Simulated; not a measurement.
## I on Cu(100): change of the work function

How does one ordered layer of I (hollow site) change the work function of Cu(100), and what dipole does each adsorbate carry?

Calculated with an electronic-structure code; plane-wave DFT, PBE, built-in PAW.

## 1. Starting point

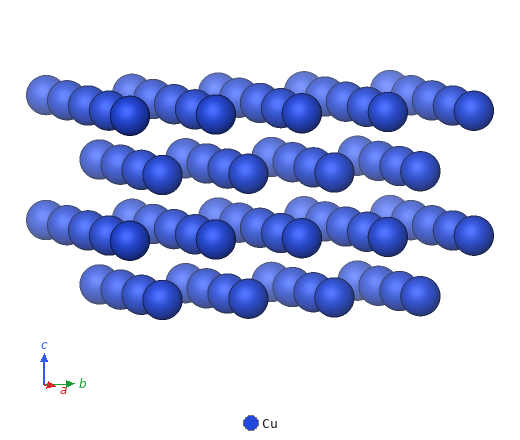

The cell as given, from the side, with the c axis up (copper blue). 4×4×1 cells are drawn. Some periodic images of atoms are drawn too.

The cell holds 4 atoms: 4 Cu. Cell: a = 2.553 Å, b = 2.553 Å, c = 23.415 Å, α = 90.0°, β = 90.0°, γ = 90.0°. Vacuum lies along c.

## 2. The clean slab

The bare slab comes first, as the zero from which every change is counted. The two lowest layers are held at bulk places and the upper ones relax. The dipole correction removes the false field that a one-sided slab makes across the periodic vacuum, so each face gets a flat vacuum level of its own.

Input file input.yaml:

```yaml
crystal:
  lattice:
    - [2.5526554801, 0.0, 0.0]
    - [0.0, 2.5526554801, 0.0]
    - [0.0, 0.0, 23.415]
  atoms:
    - { symbol: Cu, position: [0.5, 0.5, 0.3843689942] }
    - { symbol: Cu, position: [0.0, 0.0, 0.4614563314] }
    - { symbol: Cu, position: [0.5, 0.5, 0.5385436686] }
    - { symbol: Cu, position: [0.0, 0.0, 0.6156310058] }
kpoints:
  mp_grid: { grid: [12, 12, 1] }
hamiltonian:
  xc: pbe
scf:
  occupations: { method: fermi_dirac, width: 0.1 }
  convergence: { dr2_threshold: 1.0e-08 }
efield:
  axis: 3
  dipole_correction: true
  ramp_position: 0.97
  ramp_width: 0.06
relax:
  f_tol: 0.02
  max_steps: 60
  constraints: [{ sites: [0, 1] }]
output:
  write_potential: true
  write_density: true
  volumetric_format: npy
```

Command:

```bash
$ dft run input.yaml --threads 4 --pin off --max-ram 6144MiB --backend cpu --events-out ev --progress --plain --runs-dir out
```

Numbers of over 12 decimals in the logs are rounded to 6 here.

The program printed:

```text
Engine: dft, x86_64-unknown-linux-gnu
Pseudopotentials: kind: paw
Pseudopotential: Cu, paw, valence charge 19, recommended cutoff 420 eV (normal), Cu.paw
Functional definition: PBE
  parameter kappa = 0.804
  parameter beta = 0.066725
  exchange = pbe_x(kappa = kappa, mu = beta*pi^2/3)
  correlation = pbe_c(beta = beta)
Crystal: 4 atoms, lattice volume = 152.573 Å³
Basis set: ecut = 420 eV, 3011 PW (Γ), exchange–correlation on 36×36×320 points (8 copies of the dense FFT grid, shifted against one another)
Bands: 46, of which v1, the nominal top of the filled ones, is band 38 counted from 1 (37 counted from 0)
Symmetry: 8 space group operations
k-points: 28 of 144
Non-local potential: Cu, projectors of the file, l = 0: 3, l = 1: 2, l = 2: 3, l = 3: 1
PAW form: soft (Blöchl's): semilocal exchange-correlation on the pseudo side does not see the compensation charge
PAW one-centre angular grid: Cu, 590 points (default); XC on 64 Gauss nodes
Initial density: superposition of atomic densities (neutral atoms: chi_scale 0, normalization atom), corrected by the library's trained network
Initial wavefunctions: pseudopotential atomic-orbital guess
Functional: x = pbe(κ = 0.804, μ = 0.219515), c = pbe(β = 0.066725)
SCF iter   1: F=—  HF=-26499.487320 eV  |F-HF|=—  |Δ(HF+E_count)|=         —  Δρ=1.44e-3  dr2=1.11e-2  ethr=1.77e-3  p=0.000 e·Å  D=5.79e-14 V/Å  ΔV_dip=-0.00 eV  dr2_dipole=9.35e-9  V_vac-E_F(+/−)=4.49/4.49 eV  ⟨swp⟩=8.7  Hψ=5648  notcnv=0  defer=4
efield: sawtooth ramp at fractional position 0.9700 (set: `efield.ramp_position`, or a place that a band, a saddle search or an elastic batch's reference lends), width 0.0600; the density the first Hamiltonian is built on has a dipole p = 0.000 e·Å; the dipole correction subtracts the counter field D = 5.79e-14 V/Å, which shifts the + side's vacuum level by -0.00 eV against the − side's; the planar-averaged density in the ramp window peaks in size at 3.2e-5 e/Å³
preconditioner: auto → LDOS  [metal: Δε(μ)=0.060 eV  Ē_g=8.062 eV  σ=0.100 eV  W_gap=0.15  n_scr=18 (ndim 8)  ℏωp=19.9 eV  f_vac=0.639  D(μ)=1.29/eV (n_scr^D=8)  β→1.0]
SCF iter   2: F=—  HF=-26499.492240 eV  |F-HF|=—  |Δ(HF+E_count)|=   4.92e-3  Δρ=1.83e-3  dr2=4.23e-3  ethr=1.46e-5  p=-0.000 e·Å  D=-6.14e-6 V/Å  ΔV_dip=0.00 eV  dr2_dipole=9.00e-8  V_vac-E_F(+/−)=4.58/4.58 eV  ⟨swp⟩=2.9  Hψ=2867  notcnv=0  defer=39
SCF iter   3: F=—  HF=-26499.491943 eV  |F-HF|=—  |Δ(HF+E_count)|=   2.97e-4  Δρ=1.46e-3  dr2=1.64e-3  ethr=5.57e-6  p=-0.000 e·Å  D=-3.99e-5 V/Å  ΔV_dip=0.00 eV  dr2_dipole=2.09e-7  V_vac-E_F(+/−)=4.57/4.57 eV  ⟨swp⟩=2.5  Hψ=2210  notcnv=0  defer=39
SCF iter   4: F=—  HF=-26499.491516 eV  |F-HF|=—  |Δ(HF+E_count)|=   4.28e-4  Δρ=1.91e-4  dr2=1.24e-4  ethr=2.16e-6  p=0.000 e·Å  D=2.29e-5 V/Å  ΔV_dip=-0.00 eV  dr2_dipole=3.75e-9  V_vac-E_F(+/−)=4.57/4.57 eV  ⟨swp⟩=2.0  Hψ=1832  notcnv=0  defer=39
SCF iter   5: F=—  HF=-26499.491527 eV  |F-HF|=—  |Δ(HF+E_count)|=   1.13e-5  Δρ=1.10e-4  dr2=2.44e-5  ethr=1.63e-7  p=-0.000 e·Å  D=-1.13e-5 V/Å  ΔV_dip=0.00 eV  dr2_dipole=1.49e-9  V_vac-E_F(+/−)=4.58/4.58 eV  ⟨swp⟩=2.1  Hψ=1761  notcnv=0  defer=39
SCF iter   6: F=—  HF=-26499.491511 eV  |F-HF|=—  |Δ(HF+E_count)|=   1.59e-5  Δρ=1.05e-4  dr2=1.04e-5  ethr=3.21e-8  p=0.000 e·Å  D=2.18e-5 V/Å  ΔV_dip=-0.00 eV  dr2_dipole=1.22e-8  V_vac-E_F(+/−)=4.58/4.58 eV  ⟨swp⟩=2.0  Hψ=1843  notcnv=0  defer=39
SCF iter   7: F=—  HF=-26499.491522 eV  |F-HF|=—  |Δ(HF+E_count)|=   1.11e-5  Δρ=2.78e-5  dr2=8.10e-7  ethr=1.37e-8  p=0.000 e·Å  D=4.92e-6 V/Å  ΔV_dip=-0.00 eV  dr2_dipole=2.37e-11  V_vac-E_F(+/−)=4.58/4.58 eV  ⟨swp⟩=2.1  Hψ=1730  notcnv=0  defer=39
SCF iter   8: F=—  HF=-26499.491526 eV  |F-HF|=—  |Δ(HF+E_count)|=   4.12e-6  Δρ=2.01e-5  dr2=4.10e-7  ethr=1.07e-9  p=0.000 e·Å  D=3.53e-6 V/Å  ΔV_dip=-0.00 eV  dr2_dipole=2.39e-9  V_vac-E_F(+/−)=4.58/4.58 eV  ⟨swp⟩=2.0  Hψ=1851  notcnv=0  defer=39
SCF iter   9: F=—  HF=-26499.491526 eV  |F-HF|=—  |Δ(HF+E_count)|=   1.27e-7  Δρ=8.57e-6  dr2=8.08e-8  ethr=5.39e-10  p=0.000 e·Å  D=5.30e-7 V/Å  ΔV_dip=-0.00 eV  dr2_dipole=3.70e-10  V_vac-E_F(+/−)=4.58/4.58 eV  ⟨swp⟩=2.0  Hψ=1812  notcnv=0  defer=39
SCF iter  10: F=-26499.491526 eV  HF=-26499.491526 eV  |F-HF|=5.55e-8  |Δ(HF+E_count)|=   3.77e-8  Δρ=1.16e-6  dr2=1.63e-9  ethr=1.32e-11  p=0.000 e·Å  D=2.44e-7 V/Å  ΔV_dip=-0.00 eV  dr2_dipole=7.46e-12  V_vac-E_F(+/−)=4.58/4.58 eV  ⟨swp⟩=8.1  Hψ=9203  notcnv=0
SCF 1 converged in 10 iterations: F = -26499.491526 eV  dr2 = 1.63e-9
  greatest PAW one-centre occupation: 1.000 electrons in one spin orbital (limit 2), on the Cu atom at site 3 (counted from 0), in its partial waves of l = 0
relax step   1: F+E_penalty+E_count = -26499.49152650 eV  Δ(F+E_penalty+E_count) = +0.000e0 eV  max|allowed force component| = 2.181e-1 eV/Å  Δτ_max = 0.0000 Å  (10 SCF iters, accepted)
Initial density: handed on by an earlier stage of this run
Initial wavefunctions: those handed on with the density
iter 1 solved again at ethr=4.94e-7 eV; its pass at ethr=3.10e-3 eV (dr2=3.76e-4 eV) is discarded
SCF iter   1: F=—  HF=-26499.493642 eV  |F-HF|=—  |Δ(HF+E_count)|=         —  Δρ=7.18e-4  dr2=3.81e-4  ethr=4.94e-7  p=0.000 e·Å  D=6.52e-7 V/Å  ΔV_dip=-0.00 eV  dr2_dipole=5.33e-7  V_vac-E_F(+/−)=4.58/4.58 eV  ⟨swp⟩=2.8  Hψ=4247  notcnv=0  defer=52
efield: sawtooth ramp at fractional position 0.9700 (set: `efield.ramp_position`, or a place that a band, a saddle search or an elastic batch's reference lends), width 0.0600; the density the first Hamiltonian is built on has a dipole p = 0.000 e·Å; the dipole correction subtracts the counter field D = 6.52e-7 V/Å, which shifts the + side's vacuum level by -0.00 eV against the − side's; the planar-averaged density in the ramp window peaks in size at 2.3e-5 e/Å³
preconditioner: auto → LDOS  [metal: Δε(μ)=0.090 eV  Ē_g=8.129 eV  σ=0.100 eV  W_gap=0.22  n_scr=18 (ndim 8)  ℏωp=19.9 eV  f_vac=0.638  D(μ)=1.28/eV (n_scr^D=8)  β→1.0]
SCF iter   2: F=—  HF=-26499.493463 eV  |F-HF|=—  |Δ(HF+E_count)|=   1.79e-4  Δρ=1.93e-4  dr2=8.92e-5  ethr=4.94e-7  p=0.000 e·Å  D=2.69e-4 V/Å  ΔV_dip=-0.01 eV  dr2_dipole=1.27e-5  V_vac-E_F(+/−)=4.58/4.58 eV  ⟨swp⟩=2.1  Hψ=2198  notcnv=0  defer=52
SCF iter   3: F=—  HF=-26499.493462 eV  |F-HF|=—  |Δ(HF+E_count)|=   1.30e-6  Δρ=1.84e-4  dr2=3.53e-5  ethr=1.17e-7  p=0.000 e·Å  D=1.03e-4 V/Å  ΔV_dip=-0.00 eV  dr2_dipole=5.88e-7  V_vac-E_F(+/−)=4.58/4.58 eV  ⟨swp⟩=2.0  Hψ=1859  notcnv=0  defer=52
SCF iter   4: F=—  HF=-26499.493447 eV  |F-HF|=—  |Δ(HF+E_count)|=   1.50e-5  Δρ=9.12e-5  dr2=8.66e-6  ethr=4.64e-8  p=0.000 e·Å  D=1.63e-4 V/Å  ΔV_dip=-0.00 eV  dr2_dipole=1.05e-7  V_vac-E_F(+/−)=4.58/4.58 eV  ⟨swp⟩=2.0  Hψ=1849  notcnv=0  defer=52
SCF iter   5: F=—  HF=-26499.493458 eV  |F-HF|=—  |Δ(HF+E_count)|=   1.12e-5  Δρ=2.20e-5  dr2=5.02e-7  ethr=1.14e-8  p=0.000 e·Å  D=1.56e-4 V/Å  ΔV_dip=-0.00 eV  dr2_dipole=1.16e-8  V_vac-E_F(+/−)=4.58/4.58 eV  ⟨swp⟩=2.0  Hψ=1795  notcnv=0  defer=52
SCF iter   6: F=—  HF=-26499.493458 eV  |F-HF|=—  |Δ(HF+E_count)|=   2.31e-7  Δρ=1.23e-5  dr2=1.50e-7  ethr=6.61e-10  p=0.000 e·Å  D=1.63e-4 V/Å  ΔV_dip=-0.00 eV  dr2_dipole=2.73e-9  V_vac-E_F(+/−)=4.58/4.58 eV  ⟨swp⟩=2.0  Hψ=1850  notcnv=0  defer=52
SCF iter   7: F=-26499.493458 eV  HF=-26499.493458 eV  |F-HF|=8.03e-9  |Δ(HF+E_count)|=   8.21e-8  Δρ=2.24e-6  dr2=5.37e-9  ethr=1.32e-11  p=0.000 e·Å  D=1.65e-4 V/Å  ΔV_dip=-0.00 eV  dr2_dipole=6.65e-12  V_vac-E_F(+/−)=4.58/4.58 eV  ⟨swp⟩=8.1  Hψ=9402  notcnv=0
SCF 2 converged in 7 iterations: F = -26499.493458 eV  dr2 = 5.37e-9
  greatest PAW one-centre occupation: 1.000 electrons in one spin orbital (limit 2), on the Cu atom at site 0 (counted from 0), in its partial waves of l = 0
relax step   2: F+E_penalty+E_count = -26499.49345845 eV  Δ(F+E_penalty+E_count) = -1.932e-3 eV  max|allowed force component| = 1.395e-1 eV/Å  Δτ_max = 0.0117 Å  (7 SCF iters, accepted)
SCF iter   1: F=—  HF=-26499.495284 eV  |F-HF|=—  |Δ(HF+E_count)|=         —  Δρ=1.19e-3  dr2=9.92e-4  ethr=1.36e-5  p=0.000 e·Å  D=1.65e-4 V/Å  ΔV_dip=-0.00 eV  dr2_dipole=3.13e-9  V_vac-E_F(+/−)=4.58/4.58 eV  ⟨swp⟩=3.2  Hψ=3121  notcnv=0  defer=52
efield: sawtooth ramp at fractional position 0.9700 (set: `efield.ramp_position`, or a place that a band, a saddle search or an elastic batch's reference lends), width 0.0600; the density the first Hamiltonian is built on has a dipole p = 0.000 e·Å; the dipole correction subtracts the counter field D = 1.65e-4 V/Å, which shifts the + side's vacuum level by -0.00 eV against the − side's; the planar-averaged density in the ramp window peaks in size at 2.2e-5 e/Å³
preconditioner: auto → LDOS  [metal: Δε(μ)=0.088 eV  Ē_g=8.129 eV  σ=0.100 eV  W_gap=0.21  n_scr=18 (ndim 8)  ℏωp=19.9 eV  f_vac=0.638  D(μ)=1.29/eV (n_scr^D=8)  β→1.0]
SCF iter   2: F=—  HF=-26499.494826 eV  |F-HF|=—  |Δ(HF+E_count)|=   4.59e-4  Δρ=3.85e-4  dr2=2.55e-4  ethr=1.31e-6  p=0.000 e·Å  D=5.86e-4 V/Å  ΔV_dip=-0.01 eV  dr2_dipole=3.47e-5  V_vac-E_F(+/−)=4.57/4.58 eV  ⟨swp⟩=2.0  Hψ=2546  notcnv=0  defer=52
SCF iter   3: F=—  HF=-26499.494799 eV  |F-HF|=—  |Δ(HF+E_count)|=   2.71e-5  Δρ=4.05e-4  dr2=1.71e-4  ethr=3.36e-7  p=0.000 e·Å  D=4.58e-4 V/Å  ΔV_dip=-0.01 eV  dr2_dipole=3.20e-6  V_vac-E_F(+/−)=4.57/4.58 eV  ⟨swp⟩=2.2  Hψ=2080  notcnv=0  defer=52
SCF iter   4: F=—  HF=-26499.494772 eV  |F-HF|=—  |Δ(HF+E_count)|=   2.63e-5  Δρ=6.85e-5  dr2=6.36e-6  ethr=2.25e-7  p=0.000 e·Å  D=4.56e-4 V/Å  ΔV_dip=-0.01 eV  dr2_dipole=2.50e-7  V_vac-E_F(+/−)=4.57/4.58 eV  ⟨swp⟩=2.0  Hψ=1803  notcnv=0  defer=52
SCF iter   5: F=—  HF=-26499.494796 eV  |F-HF|=—  |Δ(HF+E_count)|=   2.34e-5  Δρ=2.59e-5  dr2=9.68e-7  ethr=8.37e-9  p=0.000 e·Å  D=4.76e-4 V/Å  ΔV_dip=-0.01 eV  dr2_dipole=9.10e-8  V_vac-E_F(+/−)=4.57/4.58 eV  ⟨swp⟩=2.9  Hψ=1992  notcnv=0  defer=52
SCF iter   6: F=—  HF=-26499.494796 eV  |F-HF|=—  |Δ(HF+E_count)|=   1.95e-7  Δρ=7.49e-6  dr2=6.43e-8  ethr=1.27e-9  p=0.000 e·Å  D=4.75e-4 V/Å  ΔV_dip=-0.01 eV  dr2_dipole=4.69e-9  V_vac-E_F(+/−)=4.57/4.58 eV  ⟨swp⟩=2.0  Hψ=1717  notcnv=0  defer=52
SCF iter   7: F=—  HF=-26499.494796 eV  |F-HF|=—  |Δ(HF+E_count)|=   2.24e-7  Δρ=3.81e-6  dr2=1.47e-8  ethr=1.32e-11  p=0.000 e·Å  D=4.89e-4 V/Å  ΔV_dip=-0.01 eV  dr2_dipole=1.12e-10  V_vac-E_F(+/−)=4.57/4.58 eV  ⟨swp⟩=9.8  Hψ=8984  notcnv=0
SCF iter   8: F=—  HF=-26499.494796 eV  |F-HF|=—  |Δ(HF+E_count)|=   7.57e-8  Δρ=3.61e-6  dr2=1.52e-8  ethr=1.32e-11  p=0.000 e·Å  D=4.94e-4 V/Å  ΔV_dip=-0.01 eV  dr2_dipole=3.71e-10  V_vac-E_F(+/−)=4.57/4.58 eV  ⟨swp⟩=9.1  Hψ=8387  notcnv=0
SCF iter   9: F=-26499.494796 eV  HF=-26499.494796 eV  |F-HF|=1.48e-9  |Δ(HF+E_count)|=   1.29e-8  Δρ=1.23e-6  dr2=2.57e-9  ethr=1.32e-11  p=0.000 e·Å  D=4.96e-4 V/Å  ΔV_dip=-0.01 eV  dr2_dipole=1.00e-10  V_vac-E_F(+/−)=4.57/4.58 eV  ⟨swp⟩=6.8  Hψ=8438  notcnv=0
SCF 3 converged in 9 iterations: F = -26499.494796 eV  dr2 = 2.57e-9
relax step   3: F+E_penalty+E_count = -26499.49479638 eV  Δ(F+E_penalty+E_count) = -1.338e-3 eV  max|allowed force component| = 2.096e-3 eV/Å  Δτ_max = 0.0196 Å  (9 SCF iters, accepted)
NSCF: frozen V_eff on 28 k-points
the band table was solved once a step of the walk had ended and its energy, with any forces and stress, was formed, with the checks that follow a solve (6803 applications of the Hamiltonian). They found nothing against the state; the energy, forces and stress were not computed again (output.eigenvalues in the input reference)
WARN: The output density's exchange-correlation potential varies sharply where the density is thin. Do not read a vacuum level from v_tot or v_xc, or from such a field of the output density. On a cell that repeats whose density bears no net charge and no dipole along the vacuum's axis use v_es (v_loc + v_h of the components); under efield.dipole_correction with no amplitude use v_es + v_field, which holds any externa [...]
SCF converged after 9 iterations
Free energy (F): -26499.494796 eV
Harris-Foulkes:  -26499.494796 eV  (|F-HF|=1.48e-9)
Internal energy: -26499.450325 eV  (E = F + TS)
E sigma→0 (E₀):  -26499.472561 eV
Entropy (-TS):   -0.044472 eV (-11.118 meV/atom)
Fermi energy:    2.077824 eV
Dipole field:    D = 0.000481 V/Å  (p = 0.000405 e·Å, saw-weighted, corrected)
Work function:   Φ+ = 4.5707 eV   Φ− = 4.5819 eV
Levels:          The Fermi level and band energies are counted from a zero that moves with the ramp; work functions are not
--- Per-component energies (eV) ---
  E_band       = -2536.166485
  E_kinetic    = 1198.309528
  E_local      = -168854.318464  (includes V_loc(G=0)·N_el)
  E_nonlocal   = 1567.140432
  E_hartree    = 82915.851619
  E_xc         = -355.051919
  E_vxc        = -457.887175  (∫ρ·V_xc dr)
  E_paw        = -6658.907342  (= ΣΔE_a)
  E_vpaw       = -1821.114880  (= ΣTr[D̂ρ^β])
  E_aug_tail   = 0.001125  (compensation charges beyond the density's cutoff)
  E_efield     = 0.000000  (sawtooth field / dipole correction)
  E_vefield    = -0.000313  (∫n·V_field dr)
  E_ewald      = 63687.524695
  E_smearing   = -0.044472  (= −TS)
  E_closure    = -0.000000  (closes the sum)
  Σ components = -26499.494796   (vs F -26499.494796, Δ=0.00e0)
--- Forces (eV/Å), atoms counted from 1 ---
  atom   1  Cu     0.00000000     0.00000000     0.10441412
  atom   2  Cu     0.00000000     0.00000000    -0.10661293
  atom   3  Cu     0.00000000     0.00000000     0.00010972
  atom   4  Cu    -0.00000000     0.00000000     0.00209619
  max |Σ_I F_I| component: 7.11e-6 eV/Å
--- Band table (eV; the first three rows and the last of 28) ---
  k-point 0: bands = [... 34 lower, 0.3997, 0.6183, 0.6474, 0.6474, 0.6479, 1.6164, 3.1949, 6.4525, ... 4 higher]
  k-point 1: bands = [... 34 lower, 0.4671, 0.5052, 0.5494, 0.6055, 0.6780, 1.9009, 3.5303, 6.6065, ... 4 higher]
  k-point 2: bands = [... 34 lower, 0.4625, 0.4862, 0.5546, 0.6159, 0.6727, 2.5350, 4.3478, 7.0666, ... 4 higher]
  k-point 27: bands = [... 34 lower, 1.0039, 1.0231, 4.5597, 4.5597, 6.7457, 6.7457, 9.5125, 9.5174, ... 4 higher]
--- Relaxed structure (3 steps of the walk, 3 accepted, 0 SCFs on fresh bases) ---
  F+E_penalty+E_count = -26499.49479638 eV   max|allowed force component| = 2.096e-3 eV/Å
  atoms:
    - { symbol: Cu, position: [0.5, 0.5, 0.384369] }
    - { symbol: Cu, position: [0.0, 0.0, 0.461456] }
    - { symbol: Cu, position: [0.5, 0.5, 0.539882] }
    - { symbol: Cu, position: [0, 0.0, 0.615758] }
```

Wall time 15 s (4 threads of Intel Xeon Platinum 8488C (Sapphire Rapids), shared host); peak memory 0.64 GiB.

The steps of the relaxation:

| step | energy less that of the first step (eV) | largest force component (eV/Å) |
| --- | --- | --- |
| 1 | 0.0000 | 0.2181 |
| 2 | -0.0019 | 0.1395 |
| 3 | -0.0033 | 0.0021 |

The run keeps the 8 symmetry operations that it works with, so distortions that break them were not tested.

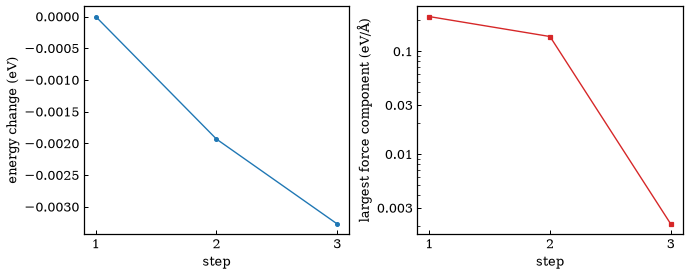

Energy and largest force along the relaxation.

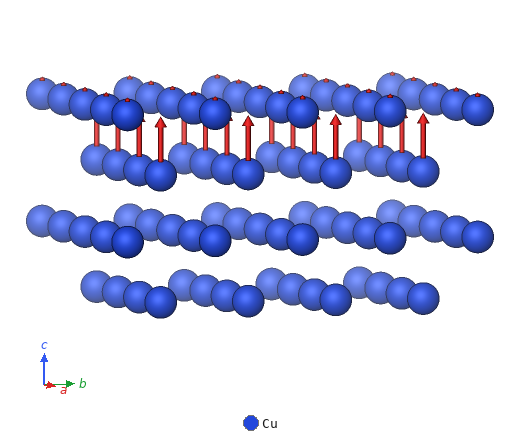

Displacements in the relaxation, exaggerated; the longest in the cell stands for 0.03 Å. 4×4×1 cells are drawn. Some periodic images of atoms are drawn too.

The atoms that moved most (Å):

| atom | dx | dy | dz | length |
| --- | --- | --- | --- | --- |
| Cu3 | 0.000 | 0.000 | 0.031 | 0.031 |

Final coordinates:

```xyz
4
Lattice="2.5527 0.0000 0.0000 0.0000 2.5527 0.0000 0.0000 0.0000 23.4150" Properties=species:S:1:pos:R:3
Cu    1.2763    1.2763    9.0000
Cu    0.0000    0.0000   10.8050
Cu    1.2763    1.2763   12.6413
Cu    0.0000    0.0000   14.4180
```

This step gave:

- energy at zero smearing: -26499.4726 eV
- work function, upper face: 4.571 eV
- dipole along the normal: 4.05e-4 e·Å

Running mean over 1.805 Å of the planar mean; the ramp of the sawtooth is left out. Electron's electrostatic potential energy less the Fermi level against z:

| z (Å) | electron's electrostatic potential energy less the Fermi level (eV) |
| --- | --- |
| 3 | 4.58 |
| 4 | 4.58 |
| 5 | 4.58 |
| 6 | 4.54 |
| 7 | 4.10 |
| 8 | -1.44 |
| 9 | -8.30 |
| 10 | -8.72 |
| 11 | -8.72 |
| 12 | -8.55 |
| 13 | -8.94 |
| 14 | -8.80 |
| 15 | -5.53 |
| 16 | 3.08 |
| 17 | 4.46 |
| 18 | 4.56 |
| 19 | 4.57 |
| 20 | 4.57 |

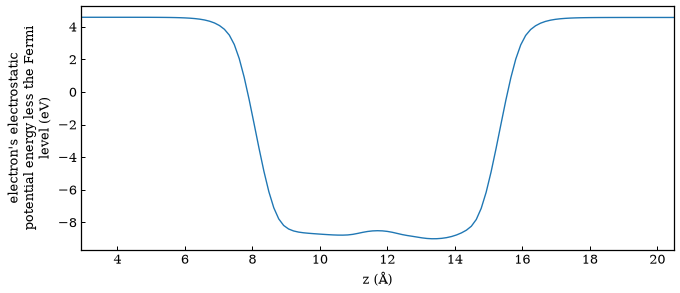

Electron's electrostatic potential energy less the Fermi level, plotted against z.

The relaxation took 3 steps and lowered the energy by 0.0033 eV; the largest force on the free atoms ends at 0.0021 eV/Å.

The work function of the upper face is 4.57 eV.

[end of part 1 of 2]

[Logs are printed without paths, hosts, clocks, repeated set-up lines and the standing remarks that a program may print on its own settings, such as how far it seeks lower states.]

[Hosts, paths, dates, database ids (printed as entryN), source tags and the programs' standing remarks are cut or masked in the printed files.]

[Maps of the electrostatic potential energy from the program leave out the sawtooth potential of an applied field or a dipole correction, so their vacuum need not be flat; planar profiles and work functions include it.]
